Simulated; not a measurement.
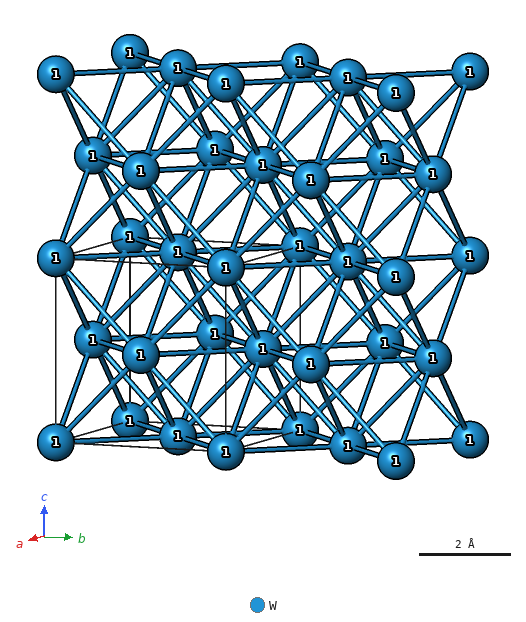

The structure (ball-and-stick view of the cell 4 times as large as that of the calculation, set on its symmetry axes, repeated 1 × 2 × 2, seen slightly off an axis; atoms are numbered from 1 in the order of the input).

# W: single-point calculation

The run: single-point calculation of W (1 atom in the cell). Method and program: DFT PBE, scalar-relativistic, plane waves, PAW, no spin polarisation.

The structure was built on a prototype by a generator; it need not be a known phase. It belongs to a series of runs on one base structure; here: volume 17.103 Å³/atom. Figures and captions count atoms from 1; the log counts them from 0 in places.

### Output
```
Engine: dft, aarch64-unknown-linux-gnu
Pseudopotentials: kind: paw
Pseudopotential: W, paw, valence charge 14, recommended cutoff 420 eV (normal), W.paw
Functional definition: PBE
  parameter kappa = 0.804
  parameter beta = 0.06672455060314922
  exchange = pbe_x(kappa = kappa, mu = beta*pi^2/3)
  correlation = pbe_c(beta = beta)
Crystal: 1 atoms, lattice volume = 17.103 Å³
Basis set: ecut = 420 eV, 331 PW (Γ), exchange–correlation on 40×40×40 points (8 copies of the dense FFT grid, shifted against one another)
Bands: 11, of which v1, the nominal top of the filled ones, is band 7 counted from 1 (6 counted from 0)
Symmetry: 48 space group operations
Space group: Fm-3m (ITA 225), of the structure as read, at distance tolerance 2.6e-5 Å
k-points: 195 of 5832
Non-local potential: W, projectors of the file, l = 0: 3, l = 1: 2, l = 2: 2, l = 3: 1
PAW form: soft (Blöchl's): semilocal exchange-correlation on the pseudo side does not see the compensation charge
PAW one-centre angular grid: W, 590 points (default); XC on 64 Gauss nodes
Initial density: superposition of atomic densities (neutral atoms: chi_scale 0, normalization atom), corrected by the library's trained network
Initial wavefunctions: pseudopotential atomic-orbital guess
Functional: x = pbe(κ = 0.804, μ = 0.2195149727645171), c = pbe(β = 0.06672455060314922)
SCF iter   1: F=—  HF=-10384.319229 eV  |F-HF|=—  |Δ(HF+E_count)|=         —  Δρ=2.12e-3  dr2=5.36e-4  ethr=1.77e-3  ⟨swp⟩=5.1  Hψ=11464  notcnv=0
preconditioner: auto → none  [metal: Δε(μ)=0.015 eV  Ē_g=8.148 eV  σ=0.050 eV  W_gap=0.16  n_scr=0 (ndim 8)  ℏωp=22.0 eV  f_vac=0.000  D(μ)=1.37/eV (n_scr^D=14)]
SCF iter   2: F=—  HF=-10384.319003 eV  |F-HF|=—  |Δ(HF+E_count)|=   2.26e-4  Δρ=8.47e-4  dr2=5.58e-5  ethr=3.83e-6  ⟨swp⟩=2.1  Hψ=4373  notcnv=0
SCF iter   3: F=—  HF=-10384.319027 eV  |F-HF|=—  |Δ(HF+E_count)|=   2.40e-5  Δρ=2.21e-4  dr2=2.61e-6  ethr=3.98e-7  ⟨swp⟩=2.0  Hψ=3210  notcnv=0
iter 4 did not close the SCF: its close was put off for the readings that it lacked (scf_convergence_deferred on its scf_iter line)
SCF iter   4: F=-10384.319030 eV  HF=-10384.319030 eV  |F-HF|=2.95e-8  |Δ(HF+E_count)|=   2.32e-6  Δρ=1.85e-5  dr2=4.10e-8  ethr=1.87e-8  ⟨swp⟩=2.4  Hψ=3371  notcnv=0
iter 5 did not close the SCF: its close was put off for the readings that it lacked (scf_convergence_deferred on its scf_iter line)
SCF iter   5: F=-10384.319030 eV  HF=-10384.319030 eV  |F-HF|=4.73e-10  |Δ(HF+E_count)|=   1.57e-8  Δρ=4.00e-6  dr2=6.88e-10  ethr=2.93e-10  ⟨swp⟩=2.0  Hψ=3297  notcnv=0
SCF iter   6: F=-10384.319030 eV  HF=-10384.319030 eV  |F-HF|=1.82e-12  |Δ(HF+E_count)|=  5.80e-10  Δρ=2.24e-7  dr2=1.71e-12  ethr=4.91e-12  ⟨swp⟩=1.3  Hψ=5937  notcnv=0
SCF 1 converged in 6 iterations: F = -10384.319030 eV  dr2 = 1.71e-12
  greatest PAW one-centre occupation: 1.000 electrons in one spin orbital (limit 2), on the W atom at site 0 (counted from 0), in its partial waves of l = 0
```

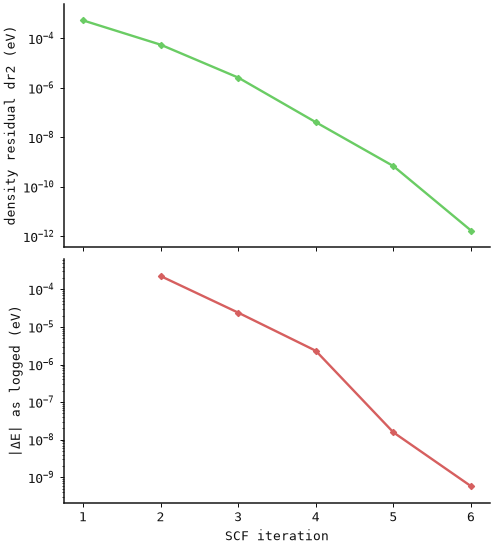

Convergence of the self-consistent field: density residual dr2 and size of the energy change against the SCF iteration. The residual falls at every step.

```
SCF converged after 6 iterations
Free energy (F): -10384.319030 eV
Harris-Foulkes:  -10384.319030 eV  (|F-HF|=1.82e-12)
Internal energy: -10384.317329 eV  (E = F + TS)
E sigma→0 (E₀):  -10384.318179 eV
Entropy (-TS):   -0.001701 eV (-1.701 meV/atom)
Fermi energy:    20.288102 eV
--- Per-component energies (eV) ---
  E_band       = -105.765985
  E_kinetic    = 447.170815
  E_local      = -652.541298  (includes V_loc(G=0)·N_el)
  E_nonlocal   = 0.518900
  E_hartree    = 230.526682
  E_xc         = -265.794967
  E_vxc        = -237.282157  (∫ρ·V_xc dr)
  E_paw        = -8562.256730  (= ΣΔE_a)
  E_vpaw       = -124.685552  (= ΣTr[D̂ρ^β])
  E_aug_tail   = -0.000054  (compensation charges beyond the density's cutoff)
  E_ewald      = -1581.940677
  E_smearing   = -0.001701  (= −TS)
  E_closure    = 0.000000  (closes the sum)
  Σ components = -10384.319030   (vs F -10384.319030, Δ=0.00e0)
--- Forces (eV/Å), atoms counted from 1 ---
  atom   1  W      0.00000000     0.00000000    -0.00000000
  max |Σ_I F_I| component: 4.93e-32 eV/Å
--- Stress (GPa, compression-positive) ---
      -10.238188      -0.000000      -0.000000
        0.000000     -10.238188      -0.000000
       -0.000000      -0.000000     -10.238188
  P = ⅓ Tr σ = -10.2382 GPa (-102.382 kbar)
--- Band table (eV; the first three rows and the last of 195) ---
  k-point 0: bands = ["-53.3777", "-17.0969", "-17.0969", "-17.0969", "11.5305", "19.7804", "19.7804", "19.7804", "22.7280", "22.7280", "33.0268"]
  k-point 1: bands = ["-53.3751", "-17.1289", "-17.1010", "-17.1010", "11.6601", "19.6810", "19.8414", "19.8414", "22.6737", "22.6737", "33.2846"]
  k-point 2: bands = ["-53.3674", "-17.2203", "-17.1129", "-17.1129", "12.0357", "19.4229", "20.0006", "20.0006", "22.5517", "22.5517", "33.9795"]
  k-point 194: bands = ["-53.2600", "-17.8024", "-17.7027", "-17.4727", "16.6889", "17.8952", "18.8760", "21.6546", "25.7490", "29.9573", "30.1112"]
```

This output came from the following input.

### The input
```yaml
crystal:
  lattice:
    - [0.0, 2.0449559711, 2.0449559711]
    - [2.0449559711, 0.0, 2.0449559711]
    - [2.0449559711, 2.0449559711, 0.0]
  atoms:
    - { symbol: W, position: [0.0, 0.0, 0.0] }
basis:
  ecutwfc: 420
  ecutrho_ratio: 4
kpoints:
  mp_grid: { grid: [18, 18, 18] }
hamiltonian:
  xc: pbe
scf:
  occupations: { method: gaussian, width: 0.05 }
output:
  forces: true
  stress: true
  eigenvalues: true
```

### Summary

```json
{"quantity": "outcome", "value": "converged"}
{"quantity": "space group (tolerance 0.01 Å)", "value": "Fm-3m (225)"}
{"quantity": "electrons treated", "value": "14"}
{"quantity": "free energy", "value": "−10384.3190 eV"}
{"quantity": "Fermi energy", "value": "20.288 eV"}
{"quantity": "pressure", "value": "−10.24 GPa"}
{"quantity": "largest force (length of the vector)", "value": "under 0.001 eV/Å"}
{"quantity": "hardware", "value": "2 threads of an Arm (aarch64) CPU, shared host"}
{"quantity": "wall time", "value": "0.88 s (CPU time 1.6 s)"}
{"quantity": "peak memory", "value": "0.3 GiB"}
```

Spin–orbit coupling is left out, which matters for W. The cell is under a tension of 10.2 GPa at this level, so it is not at its equilibrium volume.
